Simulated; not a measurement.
# U-revPBE/def2-SVPD run of C2H6Al (SMILES [CH3][Al][CH3])

What is the vertical doublet–quartet gap of C2H6Al at U-revPBE/def2-SVPD? 

The results are computed with an electronic-structure code.

27 further runs of the same task are left out: 27 set aside as unsound or not needed.

## Step 1: The system as given

C2H6Al has 9 atoms, charge 0, and is taken as a doublet. As SMILES, `[CH3][Al][CH3]`. The coordinates come from a PBE0-D4/def2-TZVP relaxation.

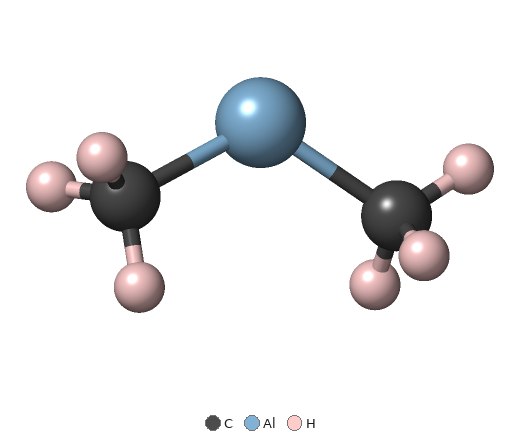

The structure, seen from a chosen angle (carbon dark grey, aluminium light blue, hydrogen pink).

## Step 2: The energy at U-revPBE/def2-SVPD

The input, job.yaml:

```yaml
crystal:
  periodic: [false, false, false]
  atoms:
    - {symbol: C, position_ang: [-0.810700, 1.130600, -0.941500]}
    - {symbol: Al, position_ang: [0.731000, 0.705500, 0.211900]}
    - {symbol: C, position_ang: [0.877300, -1.111400, 0.957800]}
    - {symbol: H, position_ang: [-1.467800, 0.264500, -1.069000]}
    - {symbol: H, position_ang: [-0.481900, 1.460900, -1.931900]}
    - {symbol: H, position_ang: [-1.401500, 1.950000, -0.519700]}
    - {symbol: H, position_ang: [0.915300, -1.838200, 0.137400]}
    - {symbol: H, position_ang: [-0.021800, -1.337900, 1.543500]}
    - {symbol: H, position_ang: [1.748700, -1.270300, 1.594400]}
basis:
  gaussian: {orbitals: def2-SVPD}
magnetization: {spin_polarized: true, initial_magnetization: 1}
hamiltonian: {xc: {name: revPBE}}
accuracy: high
output: {orbitals: {seedname: orbitals}}
```

On the command line:

```
$ dft run job.yaml --threads 1 --pin off --max-ram 3480MiB --events-out events.jsonl --progress --plain --runs-dir runs
```

Output:

```text
Warning: RAYON_NUM_THREADS=1 ignored (pool sized by the plan → 1); use --threads N
Functional definition: revPBE
  name "revPBE"
  parameter kappa = 1.245
  parameter beta = 0.06672455060314922
  exchange = pbe_x(kappa = kappa, mu = beta*pi^2/3)
  correlation = pbe_c(beta = beta)
2260 factors; integrals over basis functions are off by at most 3.5e-9 eV
mean field evaluation 1: about -8747.0883 eV, gradient 5.5e1 eV
mean field evaluation 2: about -8708.0150 eV, gradient 8.3e1 eV
mean field evaluation 4: about -8762.1928 eV, gradient 3.4e0 eV
mean field evaluation 8: about -8762.2728 eV, gradient 1.3e-1 eV
mean field evaluation 16: about -8762.2729 eV, gradient 1.5e-5 eV
mean field -8762.27288618 eV, -322.0075892851 hartree, gradient 4.5e-8 eV, S^2 0.751230; 0 other end points of the search recorded, 0 dependent functions left out
reference -8762.27289248 eV, -322.0075895168 hartree; 16, 15 occupied and 96, 97 virtual orbitals, 2260 factors
Total energy: -8762.27289248 eV, -322.0075895168 hartree
```

Wall time 13 s (1 thread of Arm Neoverse V2, shared host); peak memory 0.38 GiB.

## Step 3: The quartet

The input, run.yaml:

```yaml
crystal:
  periodic: [false, false, false]
  atoms:
    - {symbol: C, position_ang: [-0.810700, 1.130600, -0.941500]}
    - {symbol: Al, position_ang: [0.731000, 0.705500, 0.211900]}
    - {symbol: C, position_ang: [0.877300, -1.111400, 0.957800]}
    - {symbol: H, position_ang: [-1.467800, 0.264500, -1.069000]}
    - {symbol: H, position_ang: [-0.481900, 1.460900, -1.931900]}
    - {symbol: H, position_ang: [-1.401500, 1.950000, -0.519700]}
    - {symbol: H, position_ang: [0.915300, -1.838200, 0.137400]}
    - {symbol: H, position_ang: [-0.021800, -1.337900, 1.543500]}
    - {symbol: H, position_ang: [1.748700, -1.270300, 1.594400]}
basis:
  gaussian:
    orbitals: def2-SVPD
magnetization:
  spin_polarized: true
  initial_magnetization: 3
hamiltonian:
  xc: {name: revPBE}
accuracy: high
output: {orbitals: {seedname: orbitals}}
```

On the command line:

```
$ dft run run.yaml --threads 1 --pin off --max-ram 3480MiB --events-out events.jsonl --progress --plain --runs-dir runs
```

Output, shortened:

```text
Warning: RAYON_NUM_THREADS=1 ignored (pool sized by the plan → 1); use --threads N
[... 6 set-up lines as earlier in the session ...]
2260 factors; integrals over basis functions are off by at most 3.5e-9 eV
mean field evaluation 1: about -8748.8658 eV, gradient 4.2e1 eV
mean field evaluation 2: about -8737.4040 eV, gradient 5.8e1 eV
mean field evaluation 4: about -8757.7982 eV, gradient 1.7e0 eV
mean field evaluation 8: about -8757.8165 eV, gradient 5.7e-2 eV
mean field evaluation 16: about -8757.8166 eV, gradient 6.3e-6 eV
mean field -8757.81655919 eV, -321.8438222891 hartree, gradient 4.5e-8 eV, S^2 3.753014; 0 other end points of the search recorded, 0 dependent functions left out
reference -8757.81656562 eV, -321.8438225252 hartree; 17, 14 occupied and 95, 98 virtual orbitals, 2260 factors
Total energy: -8757.81656562 eV, -321.8438225252 hartree
```

Run time: 11 s. Hardware: 1 thread of Arm Neoverse V2, shared host; peak memory 0.39 GiB.

## Step 4: Results

At U-revPBE/def2-SVPD:

| quantity | value |
| --- | --- |
| doublet: total energy | -322.00759 Eh |
| doublet: HOMO energy (highest over α and β) | -4.01 eV |
| doublet: LUMO energy (lowest over α and β) | -2.43 eV |
| doublet: ⟨S²⟩ | 0.751 |
| quartet: total energy | -321.84382 Eh |
| quartet: HOMO energy (highest over α and β) | -2.27 eV |
| quartet: ⟨S²⟩ | 3.753 |
| vertical energy of the quartet above the doublet | 4.456 eV |

What this shows: At this shape the quartet lies 4.46 eV (103 kcal/mol) above the doublet.
